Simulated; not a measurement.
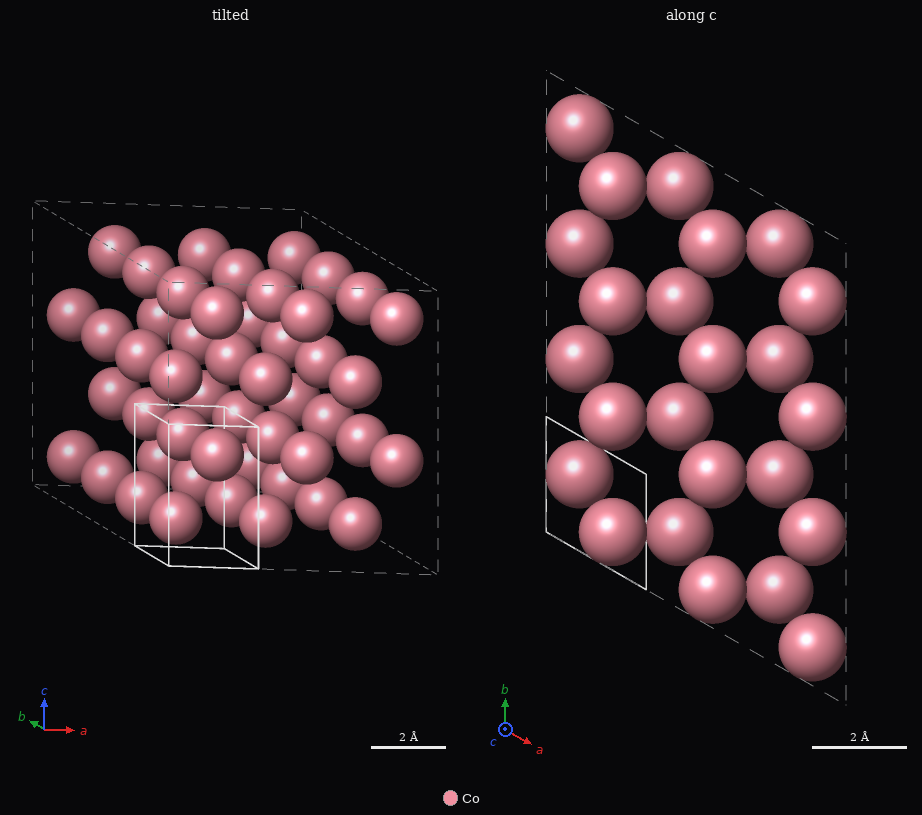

The image is a spheres-only drawing of a crystal, viewed slightly off an axis and along the c axis. A block of 3×4×2 cells is shown, with one conventional unit cell in solid outline.

In words:

- The element is cobalt.
- The atoms follow space group P6_3/mmc (No. 194); the Bravais lattice is primitive hexagonal.
- Type of structure: hexagonal close-packed (Mg type).
- The cell holds two atoms.
- Each Co has twelve Co in an anticuboctahedral arrangement at about 2.4 Å.

It goes back to the standard structure of this element. Earlier steps of the study may have refined or changed the cell and positions. An electronic-structure calculation with the program was run on it.

Timing: the PBEsol single point behind this (4 atoms in its input) needed 57 s (wall time) on 4 threads (processor not recorded). The program was a development build.
